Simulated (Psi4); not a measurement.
Run report: SnCl$_{3}$F, single-point calculation

SnCl$_{3}$F, computed with r2SCAN/def2-SVPD, RKS, core potentials def2 (Psi4 1.11).

The geometry comes from this level: PBE0-D4/def2-TZVP.

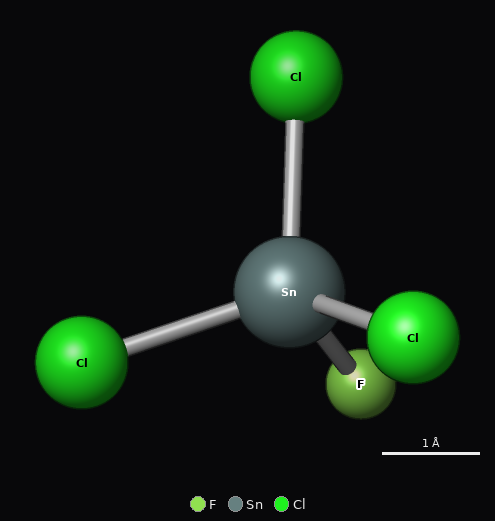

**Figure 1.** The input geometry (ball-and-stick view, seen at a tilt). Sticks mark near contacts. Bond lengths as drawn: Cl–Sn 2.28 Å and F–Sn 1.89 Å.

The input (run.py):
```python
import psi4

psi4.set_memory(1600000000)
psi4.set_num_threads(1)
psi4.core.set_output_file('output.dat', False)

m = psi4.geometry("""
F     -0.364500    -0.145800     1.881000
Sn    -0.005600    -0.002300     0.029100
Cl     1.736400    -1.396300    -0.436200
Cl    -1.895500    -0.628100    -1.080500
Cl     0.529300     2.172500    -0.393500
symmetry c1
""")

psi4.set_options({
    'basis': 'def2-SVPD',
    'scf_type': 'df',
    'guess': 'sap',
})

e = psi4.energy('r2scan')
print(f'r2scan energy: {e:.10f} Eh')
for k, v in sorted(psi4.core.scalar_variables().items()):
    print(f'{k:45s} {v:18.10f}')
```

Hardware: 1 thread of Intel Xeon (Sapphire Rapids), 64 GiB of memory available, shared host.

Launched with:
```bash
python run.py
```

Output:
```
=> Loading Basis Set <=

    Name: DEF2-SVPD
    Role: ORBITAL
    Keyword: BASIS

    !!!  WARNING: ECP capability is in beta. Please check occupations closely.  !!!

         ---------------------------------------------------------
                                   SCF
                              RKS Reference
                        1 Threads,   1525 MiB Core
         ---------------------------------------------------------

  ==> Geometry <==

    Molecular point group: c1
    Full point group: C1

    Geometry (in Angstrom), charge = 0, multiplicity = 1:

       Center              X                  Y                   Z               Mass
    ------------   -----------------  -----------------  -----------------  -----------------
         F           -0.386439876247    -0.154549311597     1.994090820038    18.998403162730
         SN          -0.027539876247    -0.011049311597     0.142190820038   119.902201630000
         CL           1.714460123753    -1.405049311597    -0.323109179962    34.968852682000
         CL          -1.917439876247    -0.636849311597    -0.967409179962    34.968852682000
         CL           0.507360123753     2.163750688403    -0.280409179962    34.968852682000

  Running in c1 symmetry.

  Rotational constants: A =      0.04688  B =      0.04688  C =      0.03396 [cm^-1]
  Rotational constants: A =   1405.49886  B =   1405.41995  C =   1018.09512 [MHz]
  Nuclear repulsion =  509.773037494940183

  Charge       = 0
  Multiplicity = 1
  Electrons    = 82
  Nalpha       = 41
  Nbeta        = 41

  ==> Algorithm <==

  SCF Algorithm Type is DF.
  DIIS enabled.
  MOM disabled.
  Fractional occupation disabled.
  Guess Type is SAP.
  Energy threshold   = 1.00e-06
  Density threshold  = 1.00e-06
  Integral threshold = 1.00e-12

  ==> Primary Basis <==

  Basis Set: DEF2-SVPD
    Blend: DEF2-SVPD
    Number of shells: 54
    Number of basis functions: 136
    Number of Cartesian functions: 147
    Spherical Harmonics?: true
    Max angular momentum: 2

  Core potential: DEF2-SVPD
    Number of shells: 4
    Number of ECP primitives: 18
    Number of ECP core electrons: 28
    Max angular momentum: 3

  ==> DFT Potential <==

   => LibXC <=

    Version 7.1.2

   => Composite Functional: R2SCAN <=

    r2SCAN Meta-GGA XC Functional  (0.1021/acs.jpclett.0c02405)

    Deriv               =              1
    GGA                 =           TRUE
    Meta                =           TRUE

    Exchange Hybrid     =          FALSE
    MP2 Hybrid          =          FALSE

   => Exchange Functionals <=

    1.0000   XC_MGGA_X_R2SCAN

   => Correlation Functionals <=

    1.0000   XC_MGGA_C_R2SCAN

   => LibXC Density Thresholds  <==

    XC_MGGA_C_R2SCAN:  1.00E-15
    XC_MGGA_X_R2SCAN:  1.00E-11

   => Molecular Quadrature <=

    Radial Scheme          =       TREUTLER
    Pruning Scheme         =           NONE
    Nuclear Scheme         =       TREUTLER

    Blocking Scheme        =         OCTREE
    BS radius alpha        =              1
    Pruning alpha          =              1
    Radial Points          =             75
    Spherical Points       =            302
    Total Points           =         108603
    Total Blocks           =            923
    Max Points             =            256
    Max Functions          =            128
    Weights Tolerance      =       1.00E-15

   => Loading Basis Set <=

    Name: (DEF2-SVPD AUX)
    Role: JKFIT
    Keyword: DF_BASIS_SCF

  ==> Integral Setup <==

  DFHelper Memory: AOs need 0.098 GiB; user supplied 0.317 GiB.
  SCF_SUBTYPE=INCORE selected. In-core MEM_DF algorithm will be used.
  Using in-core AOs.

  ==> MemDFJK: Density-Fitted J/K Matrices <==

    J tasked:                   Yes
    K tasked:                    No
    wK tasked:                   No
    Memory [MiB]:               324
    Algorithm:                 Core
    Schwarz Cutoff:           1E-12
    Mask sparsity (%):       3.6548
    Fitting Condition:        1E-10

   => Auxiliary Basis Set <=

  Basis Set: (DEF2-SVPD AUX)
    Blend: DEF2-UNIVERSAL-JKFIT
    Number of shells: 185
    Number of basis functions: 679
    Number of Cartesian functions: 867
    Spherical Harmonics?: true
    Max angular momentum: 5

  Cached 100.0% of DFT collocation blocks in 0.801 [GiB].

  Minimum eigenvalue in the overlap matrix is 1.3616163479E-03.
  Reciprocal condition number of the overlap matrix is 1.9524742350E-04.
    Using symmetric orthogonalization.

  ==> Pre-Iterations <==

  ==> SAP guess <==

   => Molecular Quadrature <=

    Radial Scheme          =       TREUTLER
    Pruning Scheme         =           NONE
    Nuclear Scheme         =       TREUTLER

    Blocking Scheme        =         OCTREE
    BS radius alpha        =              1
    Pruning alpha          =              1
    Radial Points          =             75
    Spherical Points       =            302
    Total Points           =         108603
    Total Blocks           =            923
    Max Points             =            256
    Max Functions          =            128
    Weights Tolerance      =       1.00E-15

   -------------------------------------------------------
    Irrep   Nso     Nmo     Nalpha   Nbeta   Ndocc  Nsocc
   -------------------------------------------------------
     A        136     136      41      41      41       0
   -------------------------------------------------------
    Total     136     136      41      41      41       0
   -------------------------------------------------------

  ==> Iterations <==

                           Total Energy        Delta E     RMS |[F,P]|

   @DF-RKS iter   1: -1502.17112531295379   -1.50217e+03   1.58714e-01 ADIIS
   @DF-RKS iter   2: -1692.40078910308466   -1.90230e+02   2.42213e-02 ADIIS/DIIS
   @DF-RKS iter   3: -1691.39246320743905    1.00833e+00   1.84186e-02 ADIIS/DIIS
   @DF-RKS iter   4: -1693.59710895907710   -2.20465e+00   9.18352e-03 ADIIS/DIIS
   @DF-RKS iter   5: -1694.31886960625729   -7.21761e-01   2.48515e-03 ADIIS/DIIS
   @DF-RKS iter   6: -1694.33618775686114   -1.73182e-02   1.81264e-03 ADIIS/DIIS
   @DF-RKS iter   7: -1694.36357053849929   -2.73828e-02   2.97642e-04 ADIIS/DIIS
   @DF-RKS iter   8: -1694.36426807826297   -6.97540e-04   5.60439e-05 DIIS
   @DF-RKS iter   9: -1694.36429614671147   -2.80684e-05   2.03043e-05 DIIS
   @DF-RKS iter  10: -1694.36430038037065   -4.23366e-06   4.33516e-06 DIIS
   @DF-RKS iter  11: -1694.36430056389418   -1.83524e-07   1.86886e-06 DIIS
   @DF-RKS iter  12: -1694.36430060574071   -4.18465e-08   1.91752e-07 DIIS
  Energy and wave function converged.

  ==> Post-Iterations <==

   Electrons on quadrature grid:
      Ntotal   =   81.9999628849 ; deviation = -3.712e-05

    Orbital Energies [Eh]
    ---------------------

    Doubly Occupied:

       1A   -101.217446     2A   -101.217408     3A   -101.217401
       4A    -24.504454     5A     -9.414101     6A     -9.414083
       7A     -9.414076     8A     -7.163584     9A     -7.163562
      10A     -7.163544    11A     -7.155522    12A     -7.155516
      13A     -7.155511    14A     -7.155470    15A     -7.155467
      16A     -7.155452    17A     -5.156991    18A     -3.497198
      19A     -3.497195    20A     -3.495783    21A     -1.147892
      22A     -1.090154    23A     -1.090152    24A     -1.082084
      25A     -1.082075    26A     -1.048942    27A     -0.829502
      28A     -0.805844    29A     -0.805832    30A     -0.528113
      31A     -0.426574    32A     -0.418859    33A     -0.418850
      34A     -0.377790    35A     -0.377787    36A     -0.347154
      37A     -0.344411    38A     -0.344403    39A     -0.335253
      40A     -0.335242    41A     -0.330193

    Virtual:

      42A     -0.153221    43A     -0.033403    44A     -0.017697
      45A     -0.017693    46A      0.015495    47A      0.074016
      48A      0.074023    49A      0.083227    50A      0.086407
      51A      0.088595    52A      0.088619    53A      0.109768
      54A      0.110086    55A      0.110102    56A      0.125150
      57A      0.125160    58A      0.151741    59A      0.151758
      60A      0.157749    61A      0.166962    62A      0.167833
      63A      0.167854    64A      0.216752    65A      0.231114
      66A      0.231127    67A      0.231488    68A      0.257898
      69A      0.257900    70A      0.278612    71A      0.278623
      72A      0.294497    73A      0.294522    74A      0.302279
      75A      0.308781    76A      0.326308    77A      0.337486
      78A      0.337501    79A      0.346078    80A      0.354437
      81A      0.354462    82A      0.357501    83A      0.439989
      84A      0.471910    85A      0.480656    86A      0.480692
      87A      0.541664    88A      0.541673    89A      0.561840
      90A      0.561861    91A      0.635362    92A      0.705286
      93A      0.705312    94A      0.788765    95A      0.788767
      96A      0.835035    97A      0.835041    98A      0.838734
      99A      0.900505   100A      0.947616   101A      0.949773
     102A      0.949787   103A      0.958520   104A      0.961927
     105A      0.961946   106A      0.975554   107A      0.975570
     108A      0.989078   109A      0.989634   110A      1.032201
     111A      1.042438   112A      1.042444   113A      1.053448
     114A      1.087455   115A      1.087491   116A      1.122298
     117A      1.122319   118A      1.173307   119A      1.228036
     120A      1.228039   121A      1.363111   122A      1.363122
     123A      1.420792   124A      1.549930   125A      1.549976
     126A      1.857539   127A      1.879793   128A      3.340787
     129A      3.341122   130A      3.377840   131A      3.388209
     132A      3.388264   133A     15.617048   134A     15.707517
     135A     15.707630   136A     52.241260

    Final Occupation by Irrep:
              A
    DOCC [    41 ]
    NA   [    41 ]
    NB   [    41 ]

  @DF-RKS Final Energy: -1694.36430060574071

   => Energetics <=

    Nuclear Repulsion Energy =            509.7730374949401835
    One-Electron Energy =               -3436.4755552032838750
    Two-Electron Energy =                1345.6422524753870675
    DFT Exchange-Correlation Energy =    -113.3040353727839573
    Empirical Dispersion Energy =           0.0000000000000000
    VV10 Nonlocal Energy =                  0.0000000000000000
    Total Energy =                      -1694.3643006057407092

Computation Completed

Properties will be evaluated at   0.000000,   0.000000,   0.000000 [a0]

Properties computed using the SCF density matrix

 Multipole Moments:

 ------------------------------------------------------------------------------------
     Multipole            Electronic (a.u.)      Nuclear  (a.u.)        Total (a.u.)
 ------------------------------------------------------------------------------------

 L = 1.  Multiply by 2.5417464519 to convert [e a0] to [Debye]
 Dipole X            :         -1.9779801            2.0609923            0.0830122
 Dipole Y            :         -0.7935723            0.8266729            0.0331006
 Dipole Z            :         10.2127631          -10.6405806           -0.4278174
 Magnitude           :                                                    0.4370520

 ------------------------------------------------------------------------------------

	total time  =         13 seconds =       0.22 minutes
```

Standard output:
```
r2scan energy: -1694.3643006057 Eh
CURRENT ENERGY                                  -1694.3643006057
CURRENT REFERENCE ENERGY                        -1694.3643006057
DD SOLVATION ENERGY                                 0.0000000000
DFT FUNCTIONAL TOTAL ENERGY                     -1694.3643006057
DFT TOTAL ENERGY                                -1694.3643006057
DFT VV10 ENERGY                                     0.0000000000
DFT XC ENERGY                                    -113.3040353728
GRID ELECTRONS ALPHA                               40.9999814424
GRID ELECTRONS BETA                                40.9999814424
GRID ELECTRONS TOTAL                               81.9999628849
NUCLEAR REPULSION ENERGY                          509.7730374949
ONE-ELECTRON ENERGY                             -3436.4755552033
PCM POLARIZATION ENERGY                             0.0000000000
PE ENERGY                                           0.0000000000
SCF ITERATION ENERGY                            -1694.3643006057
SCF ITERATIONS                                     12.0000000000
SCF TOTAL ENERGY                                -1694.3643006057
TWO-ELECTRON ENERGY                              1345.6422524754
XC GRID RADIAL POINTS                              75.0000000000
XC GRID SPHERICAL POINTS                          302.0000000000
XC GRID TOTAL POINTS                           108603.0000000000
```

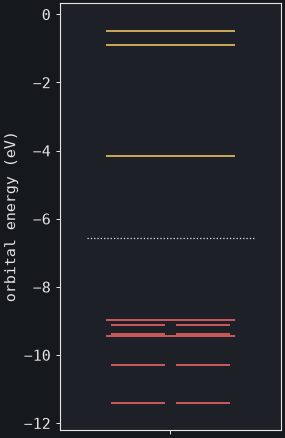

**Figure 2.** Orbital energies near the frontier; the dotted line parts filled from empty levels, and levels within 0.02 eV of each other stand side by side. Highest filled −8.98 eV, lowest empty −4.17 eV, 4.81 eV apart.

Summary:

- outcome: converged
- total energy: −1694.364301 hartree
- basis functions: 136
- HOMO: −8.99 eV
- LUMO: −4.17 eV
- dipole moment: 1.11 D
- wall time: 15 s
- peak memory: 1.1 GiB
